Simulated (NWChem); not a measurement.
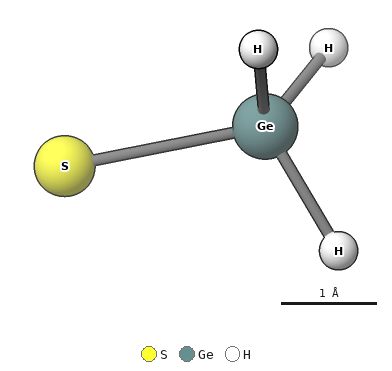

Figure 1. The input geometry (ball-and-stick view, seen at a tilt). Sticks mark near contacts. Bond lengths as drawn: Ge–H 1.54 Å and Ge–S 2.21 Å.

# Excited-state calculation, with input and output: GeH₃S (part 1 of 2)

System: GeH₃S, multiplicity 2, SMILES [S][GeH3].
Method: TDA (PBE0)/def2-SVP, UKS (NWChem 7.3.0).

The geometry comes from this level: PBE0-D4/def2-TZVP.

The input
```
start geh3s
title "GeH3S"
memory 2200 mb
charge 0

geometry units angstrom noautosym nocenter noautoz
   S     1.402000   -0.324400    1.480500
   Ge   -0.107800    0.003300   -0.099700
   H    -1.018500    1.187500    0.257300
   H     0.717800    0.325900   -1.356400
   H    -0.943600   -1.265900   -0.323200
end

basis spherical bse
   * library def2-SVP
end

basis "cd basis" spherical
   * library "dgauss a1 dft coulomb fitting"
end

dft
   xc pbe0
   mult 2
   grid fine
   convergence energy 1e-08
   maxiter 100
   mulliken
   print low
end

tddft
   cis
   nroots 4
end

task tddft energy
```

Launch command:
```bash
nwchem geh3s.nw > geh3s.out
```

The program's output
```
Northwest Computational Chemistry Package (NWChem) 7.3.0
             --------------------------------------------------------

           Job information
           ---------------

    nwchem branch   = 7.3.0
    use scalapack   = T
    input           = geh3s.nw
    prefix          = geh3s.
    data base       = ./geh3s.db
    status          = startup
    nproc           =        1

           Memory information
           ------------------

    heap     =     72089594 doubles =      550.0 Mbytes
    stack    =     72089599 doubles =      550.0 Mbytes
    global   =    144179200 doubles =     1100.0 Mbytes (distinct from heap & stack)
    total    =    288358393 doubles =     2200.0 Mbytes
    verify   = yes
    hardfail = no

           Directory information
           ---------------------

  0 permanent = .
  0 scratch   = .

                                NWChem Input Module
                                -------------------

                                       GeH3S
                                       -----

 Scaling coordinates for geometry "geometry" by  1.889725989
 (inverse scale =  0.529177249)

                             Geometry "geometry" -> ""
                             -------------------------

 Output coordinates in angstroms (scale by  1.889725989 to convert to a.u.)

  No.       Tag          Charge          X              Y              Z
 ---- ---------------- ---------- -------------- -------------- --------------
    1 S                   16.0000     1.40200000    -0.32440000     1.48050000
    2 Ge                  32.0000    -0.10780000     0.00330000    -0.09970000
    3 H                    1.0000    -1.01850000     1.18750000     0.25730000
    4 H                    1.0000     0.71780000     0.32590000    -1.35640000
    5 H                    1.0000    -0.94360000    -1.26590000    -0.32320000

      Atomic Mass
      -----------

      S                 31.972070
      Ge                73.921900
      H                  1.007825

 Effective nuclear repulsion energy (a.u.)     164.5744193049

            Nuclear Dipole moment (a.u.)
            ----------------------------
        X                 Y               Z
 ---------------- ---------------- ----------------
    33.5201485580    -9.1411715246    36.0470901500

            XYZ format geometry
            -------------------
     5
 geometry
 S                     1.40200000    -0.32440000     1.48050000
 Ge                   -0.10780000     0.00330000    -0.09970000
 H                    -1.01850000     1.18750000     0.25730000
 H                     0.71780000     0.32590000    -1.35640000
 H                    -0.94360000    -1.26590000    -0.32320000

 ==============================================================================
                                internuclear distances
 ------------------------------------------------------------------------------
       center one      |      center two      | atomic units |  angstroms
 ------------------------------------------------------------------------------
    2 Ge               |   1 S                |     4.17622  |     2.20996
    3 H                |   2 Ge               |     2.90253  |     1.53595
    4 H                |   2 Ge               |     2.90611  |     1.53785
    5 H                |   2 Ge               |     2.90267  |     1.53603
 ------------------------------------------------------------------------------
                         number of included internuclear distances:          4
 ==============================================================================

 ==============================================================================
                                 internuclear angles
 ------------------------------------------------------------------------------
        center 1       |       center 2       |       center 3       |  degrees
 ------------------------------------------------------------------------------
    1 S                |   2 Ge               |   3 H                |   110.68
    1 S                |   2 Ge               |   4 H                |   104.40
    1 S                |   2 Ge               |   5 H                |   110.69
    3 H                |   2 Ge               |   4 H                |   110.27
    3 H                |   2 Ge               |   5 H                |   110.38
    4 H                |   2 Ge               |   5 H                |   110.28
 ------------------------------------------------------------------------------
                            number of included internuclear angles:          6
 ==============================================================================

 Summary of "ao basis" -> "" (spherical)
 ------------------------------------------------------------------------------
       Tag                 Description            Shells   Functions and Types
 ---------------- ------------------------------  ------  ---------------------
 *                          def2-SVP                  on all atoms

 Summary of "cd basis" -> "" (spherical)
 ------------------------------------------------------------------------------
       Tag                 Description            Shells   Functions and Types
 ---------------- ------------------------------  ------  ---------------------
 *                dgauss a1 dft coulomb fitting       on all atoms

                                 NWChem DFT Module
                                 -----------------

                                       GeH3S

                      Basis "ao basis" -> "ao basis" (spherical)
                      -----
  [basis functions not shown]

 Summary of "ao basis" -> "ao basis" (spherical)
 ------------------------------------------------------------------------------
       Tag                 Description            Shells   Functions and Types
 ---------------- ------------------------------  ------  ---------------------
 S                          def2-SVP                 8       18   4s3p1d
 Ge                         def2-SVP                12       32   5s4p3d
 H                          def2-SVP                 3        5   2s1p

                      Basis "cd basis" -> "cd basis" (spherical)
                      -----
  [basis functions not shown]

 Summary of "cd basis" -> "cd basis" (spherical)
 ------------------------------------------------------------------------------
       Tag                 Description            Shells   Functions and Types
 ---------------- ------------------------------  ------  ---------------------
 S                dgauss a1 dft coulomb fitting     17       41   9s4p4d
 Ge               dgauss a1 dft coulomb fitting     20       50   10s5p5d
 H                dgauss a1 dft coulomb fitting      4        4   4s

  Caching 1-el integrals
   Time after variat. SCF:      0.4

     ---------------------------------------------
      Total Density - Mulliken Population Analysis
     ---------------------------------------------

    Atom       Charge   Shell Charges
 -----------   ------   -------------------------------------------------------
    1 S   16    16.38   2.00  1.99  1.24  0.70  5.94  1.68  2.81  0.01
    2 Ge  32    31.47   2.00  2.00  2.00  1.05  0.24  6.00  5.98  1.14  0.97  8.13  1.81  0.15
    3 H    1     1.07   0.68  0.39  0.01
    4 H    1     1.00   0.64  0.36  0.01
    5 H    1     1.07   0.68  0.39  0.01

     --------------------------------------------
      Spin Density - Mulliken Population Analysis
     --------------------------------------------

    Atom       Charge   Shell Charges
 -----------   ------   -------------------------------------------------------
    1 S   16     0.83   0.00  0.00 -0.00  0.00  0.01  0.29  0.53  0.00
    2 Ge  32     0.03   0.00  0.00  0.00  0.00  0.00  0.00  0.00  0.01 -0.00  0.00 -0.00  0.02
    3 H    1     0.02   0.01  0.01  0.00
    4 H    1     0.10   0.06  0.04  0.00
    5 H    1     0.02   0.01  0.01  0.00
   Time prior to 1st pass:      0.5

           Memory utilization after 1st SCF pass:
           Heap Space remaining (MW):       36.61            36611834
          Stack Space remaining (MW):       71.80            71801068
```

The NWChem run behind this (5 atoms in its input) needed 64 s (wall time) on one thread of Intel Xeon Platinum 8559C (Emerald Rapids). The host was shared with other jobs, which can slow a run.
